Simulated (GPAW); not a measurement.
# Frequency calculation of CBrO (charge +1)

- system: CBrO, charge +1
- method: C09-vdW/real-space grid, scalar-relativistic datasets (GPAW 26.7.0)

The geometry was optimised with C09-vdW/fd.

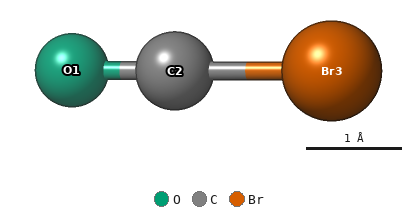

Figure 1. The structure as given in the input (ball-and-stick view, seen at a tilt; atoms are numbered from 1 in the order of the input).

The input (run.py):
```python
from ase.io import read
from ase.thermochemistry import IdealGasThermo
from ase.vibrations import Vibrations
from gpaw import GPAW

# Set up the molecule
atoms = read("relaxed.xyz")

# Ground state
calc = GPAW(mode="fd",
            maxiter=150,
            convergence={"density": 1e-05},
            h=0.18,
            charge=1,
            symmetry="off",
            xc={"name": "C09-vdW", "backend": "libvdwxc"},
            txt="run.txt")
atoms.calc = calc

energy = atoms.get_potential_energy()
vib = Vibrations(atoms, delta=0.01)
vib.run()
vib.summary()
freqs = vib.get_frequencies()
zpe = vib.get_zero_point_energy()

thermo = IdealGasThermo(vib_energies=vib.get_energies(), potentialenergy=energy, atoms=atoms, geometry="linear",
                        symmetrynumber=1, spin=0.0, ignore_imag_modes=True)
H = thermo.get_enthalpy(298.15, verbose=False)
S = thermo.get_entropy(298.15, 1000.0, verbose=False)
G = thermo.get_gibbs_energy(temperature=298.15, pressure=1000.0)
```

File relaxed.xyz:
```
3
Lattice="12.0 0.0 0.0 0.0 12.0 0.0 0.0 0.0 12.0" Properties=species:S:1:pos:R:3:magmoms:R:1:forces:R:3 free_energy=30.065330452299072 energy=30.065330452299072 dipole="5.351229355666321 5.9128107676001385 5.597114060482207" magmom=0.0 pbc="F F F"
O        7.15250528       6.23116024       6.78253075       0.00000000      -0.03048832       0.01727808       0.01116460
C        6.21316755       6.06771820       6.16610855       0.00000000      -0.00935983      -0.00424839       0.00360748
Br       4.78385280       5.81034281       5.22173221       0.00000000      -0.02342960       0.01473631      -0.00417590
```

Run on 1 thread of AMD EPYC (Zen 3), 32 GiB of memory available, shared host.

Launch command:
```bash
python3 -u run.py | tee run.out
```

What the program printed:
```
---------------------
  #    meV     cm^-1
---------------------
  0   20.2i    163.1i
  1    2.9      23.3
  2    4.6      37.3
  3    9.2      74.3
  4   23.2     187.4
  5   51.7     417.1
  6   54.3     437.8
  7   79.5     641.5
  8  274.1    2210.6
---------------------
Zero-point energy: 0.250 eV
Enthalpy components at T = 298.15 K:
===============================
Enthalpy components at T = 298.15 K:
===============================
E_pot                 30.065 eV
E_ZPE                  0.230 eV
Cv_trans (0->T)        0.039 eV
Cv_rot (0->T)          0.026 eV
Cv_vib (0->T)          0.019 eV
-------------------------------
U                     30.379 eV
===============================
(C_v -> C_p)           0.026 eV
-------------------------------
H                     30.404 eV
===============================

Entropy components at T = 298.15 K and P = 1000.0 Pa:
=================================================
{"":15s}{"S":13s}     {"T*S:13s}
S_trans (1 bar)    0.0017333 eV/K        0.517 eV
S_rot              0.0007194 eV/K        0.214 eV
S_elec             0.0000000 eV/K        0.000 eV
S_vib              0.0000919 eV/K        0.027 eV
S (1 bar -> P)     0.0003968 eV/K        0.118 eV
-------------------------------------------------
S                  0.0029415 eV/K        0.877 eV
=================================================

Free energy components at T = 298.15 K and P = 1000.0 Pa:
=======================
    H         30.404 eV
 -T*S         -0.877 eV
-----------------------
    G         29.527 eV
=======================
```

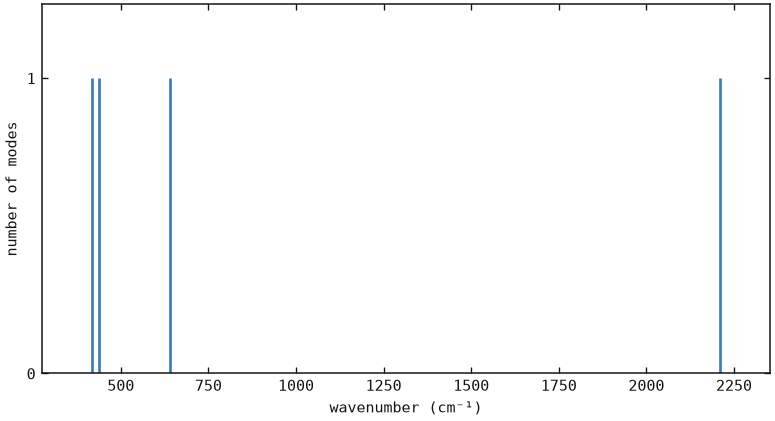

Figure 2. Harmonic vibrational wavenumbers from the force constants; neighbouring modes closer than 8 cm⁻¹ are counted in one stick. 4 modes from 417 to 2211 cm⁻¹, none imaginary.

Results in brief:

- outcome: converged
- energy relative to the program's reference atoms: 30.0654 eV
- zero-point energy: 0.008445 hartree
- wavenumbers, lowest and highest: 417 and 2211 cm⁻¹
- wall time: 17 min
- peak memory: 1.3 GiB
